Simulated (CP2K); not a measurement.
# C2H9NSSi (SMILES NCC([SiH3])S) at AM1

Aim: the vertical electron affinity of C2H9NSSi at AM1, from 2 runs. The job is set up through an ASE script.

The results are computed with CP2K 2026.2.

6 further runs of the same task are left out: 4 that didn't finish, 2 set aside as unsound or not needed.

### Step 1. The structure to begin with

C2H9NSSi: 14 atoms, total charge 0, spin state singlet. SMILES: `NCC([SiH3])S`. Geometry: a rough force-field guess. This is one conformer, not always the lowest.

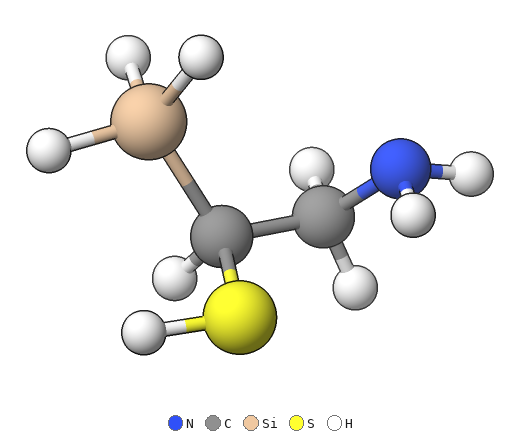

Viewed from a chosen angle; nitrogen blue, carbon grey, silicon light orange, sulfur yellow, hydrogen white.

### Step 2. Energy and forces at AM1

molecule.xyz

```xyz
14

N     -0.115900     1.341500     1.403200
C     -0.878200     0.911600     0.200700
C     -0.112800    -0.080900    -0.679300
Si     0.306800    -1.757900     0.079000
S      1.530600     0.631700    -1.217500
H      0.743100     1.776100     1.100900
H     -0.645000     2.171000     1.807800
H     -1.783800     0.481600     0.513800
H     -1.131800     1.805200    -0.366800
H     -0.654100    -0.242100    -1.560500
H      0.856600    -2.650400    -0.914900
H      1.148900    -1.726800     1.284600
H     -1.104700    -2.382800     0.443600
H      1.827200    -0.307100    -2.065800
```

job.py

```python
import numpy as np
from ase.io import read
from ase.calculators.cp2k import CP2K

atoms = read("molecule.xyz")
atoms.set_cell([19.6, 20.8, 19.9])
atoms.center()
template = """
&FORCE_EVAL
  METHOD QUICKSTEP
  &DFT
    &QS
      METHOD AM1
      EPS_DEFAULT 1.0E-10
      &SE
        &COULOMB
          CUTOFF [angstrom] 50
          RC_RANGE [angstrom] 0
        &END COULOMB
        &EXCHANGE
          CUTOFF [angstrom] 50
          RC_RANGE [angstrom] 0
        &END EXCHANGE
      &END SE
    &END QS
    &POISSON
      PERIODIC NONE
      POISSON_SOLVER ANALYTIC
    &END POISSON
    &SCF
      SCF_GUESS ATOMIC
      EPS_SCF 1.0E-07
      MAX_SCF 50
      &OT
        MINIMIZER DIIS
        PRECONDITIONER FULL_SINGLE_INVERSE
      &END OT
      &OUTER_SCF
        EPS_SCF 1.0E-07
        MAX_SCF 5
      &END OUTER_SCF
    &END SCF
    &PRINT
      &MOMENTS
        PERIODIC F
        REFERENCE COM
        MAX_MOMENT 1
      &END MOMENTS
      &MO_CUBES
        NLUMO 3
        NHOMO -1
        WRITE_CUBE F
      &END MO_CUBES
      &HIRSHFELD OFF
      &END HIRSHFELD
    &END PRINT
  &END DFT
  &SUBSYS
  &END SUBSYS
&END FORCE_EVAL
"""
calc = CP2K(command="cp2k.psmp -s", label="qs", inp=template, basis_set=None, basis_set_file=None, potential_file=None, pseudo_potential=None, xc=None, cutoff=None, max_scf=None, charge=None, uks=False,
            force_eval_method=None, print_level="LOW", poisson_solver=None, stress_tensor=False)
atoms.calc = calc
e = atoms.get_potential_energy()
f = atoms.get_forces()
print(f"energy = {e:.6f} eV")
print("forces (eV/angstrom):")
for s, v in zip(atoms.get_chemical_symbols(), f):
    print(f"{s:2s} {v[0]:10.5f} {v[1]:10.5f} {v[2]:10.5f}")
```

Launch:

```
OMP_NUM_THREADS=1 python job.py
```

Log:

```text
energy = -864.727497 eV
forces (eV/angstrom):
N    -1.43782    1.56135   -0.35549
C     3.83704    0.28385    0.71207
C     2.41202    0.47134    1.96409
Si   -2.02665    0.27599    0.74707
S    -1.30951   -0.14469    0.78973
H     0.12223   -0.47685   -0.03136
H     0.71819   -1.74506   -0.51257
H    -2.31218   -1.35803    0.95447
H    -0.31255    1.04465   -1.17739
H    -1.42449   -0.29835   -2.07387
H     0.18549   -0.05402   -0.23986
H    -0.12214    0.02629   -0.19013
H     1.56966    0.62244   -0.29411
H     0.10071   -0.20891   -0.29263
```

qs.out:

```text
CP2K| version string:                                       CP2K version 2026.2
 CP2K| Input file name                                                    qs.inp

[... 19 lines left out ...]
 *** WARNING in qs_kind_types.F:2264 :: Information provided in the input ***
[... 8 lines left out ...]
 *** WARNING in qs_kind_types.F:2264 :: Information provided in the input ***
[... 87 lines left out ...]
  Heat of formation [kcal/mol]:                                 7.74745701925866
[... 23 lines left out ...]
  *** SCF run converged in    20 steps ***
[... 11 lines left out ...]
  outer SCF iter =    2 RMS gradient =   0.79E-07 energy =        -31.7781521878
[... 3 lines left out ...]
 SE_DIPOLE| Moment [a.u.]           0.52416538       0.00072299       0.46604075
[... 3 lines left out ...]
 *** WARNING in qs_scf_post_se.F:140 :: Printing of MO cube files not ***
[... 28 lines left out ...]
 -------------------------------------------------------------------------------
```

Run time: 2.4 s. Hardware: 1 thread of AMD EPYC 7R43 (Zen 3), shared host; peak memory 0.18 GiB.

### Step 3. The doublet anion at the same level

molecule.xyz is that of step 2.

cp2k_ase.py

```python
import numpy as np
from ase.io import read
from ase.calculators.cp2k import CP2K

atoms = read("molecule.xyz")
atoms.set_cell([19.6, 20.8, 19.9])
atoms.center()
cp2k_input = """
&FORCE_EVAL
 METHOD QS
 &DFT
  CHARGE -1
  MULTIPLICITY 2
  SPIN_POLARIZED T
  &QS
   METHOD AM1
   EPS_DEFAULT 1.0E-10
   &SE
    &COULOMB
     CUTOFF [angstrom] 50
     RC_RANGE [angstrom] 0
    &END COULOMB
    &EXCHANGE
     CUTOFF [angstrom] 50
     RC_RANGE [angstrom] 0
    &END EXCHANGE
   &END SE
  &END QS
  &POISSON
   PERIODIC NONE
   POISSON_SOLVER ANALYTIC
  &END POISSON
  &SCF
   SCF_GUESS ATOMIC
   EPS_SCF 1.0E-07
   MAX_SCF 100
   ADDED_MOS 2
   &DIAGONALIZATION
    ALGORITHM STANDARD
   &END DIAGONALIZATION
   &MIXING
    METHOD DIRECT_P_MIXING
    ALPHA 0.4
   &END MIXING
  &END SCF
  &PRINT
   &MOMENTS
    PERIODIC F
    REFERENCE COM
    MAX_MOMENT 1
   &END MOMENTS
   &MO ON
    ENERGIES T
    OCCUPATION_NUMBERS T
    NDIGITS 6
    &EACH
     QS_SCF 0
    &END EACH
    ADD_LAST NUMERIC
   &END MO
   &HIRSHFELD OFF
   &END HIRSHFELD
  &END PRINT
 &END DFT
 &SUBSYS
 &END SUBSYS
&END FORCE_EVAL
"""
calculator = CP2K(command="cp2k.psmp -s", label="calc", inp=cp2k_input, basis_set=None, basis_set_file=None, potential_file=None, pseudo_potential=None, xc=None, cutoff=None, max_scf=None, charge=None, uks=False,
            force_eval_method=None, print_level="LOW", poisson_solver=None, stress_tensor=False)
atoms.calc = calculator
e = atoms.get_potential_energy()
f = atoms.get_forces()
print(f"energy = {e:.6f} eV")
print("forces (eV/angstrom):")
for s, v in zip(atoms.get_chemical_symbols(), f):
    print(f"{s:2s} {v[0]:10.5f} {v[1]:10.5f} {v[2]:10.5f}")
```

Launch:

```
OMP_NUM_THREADS=1 python cp2k_ase.py
```

Log:

```text
energy = -864.925955 eV
forces (eV/angstrom):
N    -1.50537    1.59327   -0.14006
C     4.06814   -0.38256    0.38880
C     0.37208    0.08000    3.03672
Si   -1.76999    1.58774    0.08845
S    -0.28285   -0.42633    0.18994
H     0.10668   -0.57732   -0.10372
H     0.73617   -1.58251   -0.60408
H    -2.39725   -1.22882    1.06953
H    -0.30700    1.06691   -1.10976
H    -1.07444   -0.21092   -1.95524
H     0.17352   -0.26259   -0.16781
H    -0.15678   -0.13829   -0.13716
H     1.50319    0.40617   -0.20202
H     0.53390    0.07523   -0.35361
```

calc.out:

```text
CP2K| version string:                                       CP2K version 2026.2
 CP2K| Input file name                                                  calc.inp

[... 16 lines left out ...]
 *** WARNING in qs_kind_types.F:2264 :: Information provided in the input ***
[... 5 lines left out ...]
 *** WARNING in qs_kind_types.F:2264 :: Information provided in the input ***
[... 5 lines left out ...]
 *** WARNING in qs_kind_types.F:2264 :: Information provided in the input ***
[... 100 lines left out ...]
  *** SCF run converged in    34 steps ***
[... 9 lines left out ...]
  Heat of formation [kcal/mol]:                                 1.15529264669750
[... 26 lines left out ...]
 SE_DIPOLE| Moment [a.u.]           0.78379820       0.13274320      -0.45563061
[... 1 line left out ...]
 SE_DIPOLE| Derivative [a.u.]       0.00000000       0.00000000       0.00000000
[... 27 lines left out ...]
 -------------------------------------------------------------------------------
```

Run time: 1.8 s. Hardware: 1 thread of AMD EPYC 7R43 (Zen 3), shared host; peak memory 0.18 GiB.

### Step 4. What came out

At AM1:

```
                                         quantity         value
                   singlet C2H9NSSi: total energy  -31.77815 Eh
                  singlet C2H9NSSi: dipole moment        1.78 D
              singlet C2H9NSSi: heat of formation  5.7 kcal/mol
                      doublet anion: total energy  -31.78545 Eh
doublet anion: HOMO energy (highest over α and β)      -0.79 eV
 doublet anion: LUMO energy (lowest over α and β)       5.92 eV
                 doublet anion: heat of formation  1.2 kcal/mol
vertical electron affinity (to the doublet anion)      0.198 eV
```

At fixed nuclei the extra electron is bound by 0.20 eV (4.6 kcal/mol). A minimal valence basis can't be trusted even for the sign of an electron affinity.
